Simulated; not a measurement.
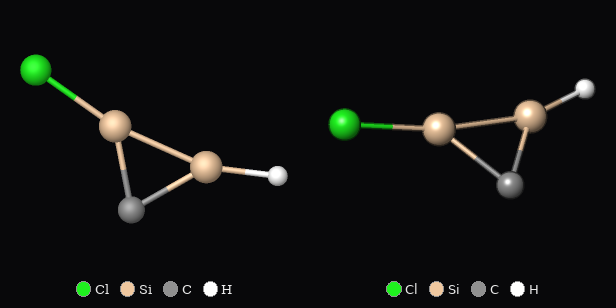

Two views of one molecule.

Which formula does it have?

Answer. CHClSi₂, 5 atoms: 1 carbon, 1 hydrogen, 1 chlorine and 2 silicon.

What is the point group of this geometry?

Answer. Cs.

Count the bonded pairs by element.

Answer. 2 C–Si, 1 Cl–Si, 1 Si–H, 1 Si–Si. Sticks follow a distance rule.

How many atoms are distinct by symmetry?

Answer. 5: 1 Cl, 1 Si, 1 Si, 1 C, 1 H.

More results for the same structure follow; atom numbers are the same in all pictures, views and colours differ. The computed structure is the end point of a PBE0-D4/def2-TZVP optimisation. No frequency run is at hand to confirm it as a minimum.

### Geometry

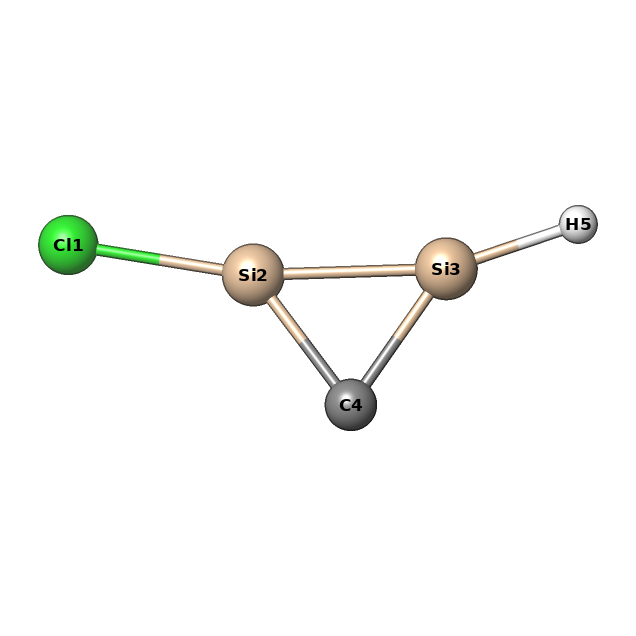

Atoms carry their numbers in the input. No frequency run is at hand to confirm it as a minimum.

Give these bond angles: Cl1–Si2–Si3, Cl1–Si2–C4, Si3–Si2–C4, Si2–Si3–C4, Si2–Si3–H5, C4–Si3–H5, Si2–C4–Si3.

```json
{"angle": "Cl1–Si2–Si3", "degrees": "168.8"}
{"angle": "Cl1–Si2–C4", "degrees": "136.6"}
{"angle": "Si3–Si2–C4", "degrees": "54.6"}
{"angle": "Si2–Si3–C4", "degrees": "54.3"}
{"angle": "Si2–Si3–H5", "degrees": "162.9"}
{"angle": "C4–Si3–H5", "degrees": "142.8"}
{"angle": "Si2–C4–Si3", "degrees": "71.1"}
```

### Dipole moment

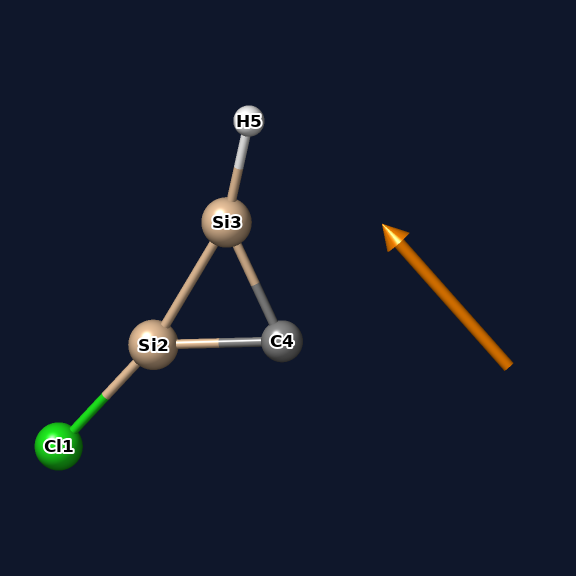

The arrow beside the molecule shows the direction of the dipole moment, from the negative to the positive end (its length means nothing). No frequency run is at hand to confirm it as a minimum. Level of theory: RKS PBE0-D4/def2-TZVP.

How large is the dipole moment?

Answer. 3.28 D; it points from the side of C4 to the side of H5 (the outermost atoms at the two ends).

### Electronic properties

No frequency run is at hand to confirm it as a minimum. Method: RKS PBE0-D4/def2-TZVPP.

Predict the main results.

- HOMO energy (Kohn–Sham orbital): −5.70 eV
- LUMO energy (Kohn–Sham orbital): −2.26 eV
- HOMO–LUMO gap: 3.45 eV

### Charges

The questions are on Mulliken charges. No frequency run is at hand to confirm it as a minimum. Method: RKS PBE0-D4/def2-TZVP.

Give the Mulliken charges atom by atom.

| atom | value (e) |
| --- | --- |
| Cl1 | −0.12 |
| Si2 | 0.22 |
| Si3 | 0.15 |
| C4 | −0.28 |
| H5 | 0.03 |

Mulliken values depend strongly on the basis set and can even reverse the polarity of a bond.

Wall times with 5 atoms in the input: PBE0-D4/def2-TZVPP, 2.7 s; PBE0-D4/def2-TZVP, 29 s. They ran on 2 threads of Arm Neoverse V1. Launch command: `dft run in.yaml --threads 2 --pin off --events-out ev --progress --plain --max-ram 4352MiB`. Each time covers all that its run computed. The hosts were shared, and the program was a development build.
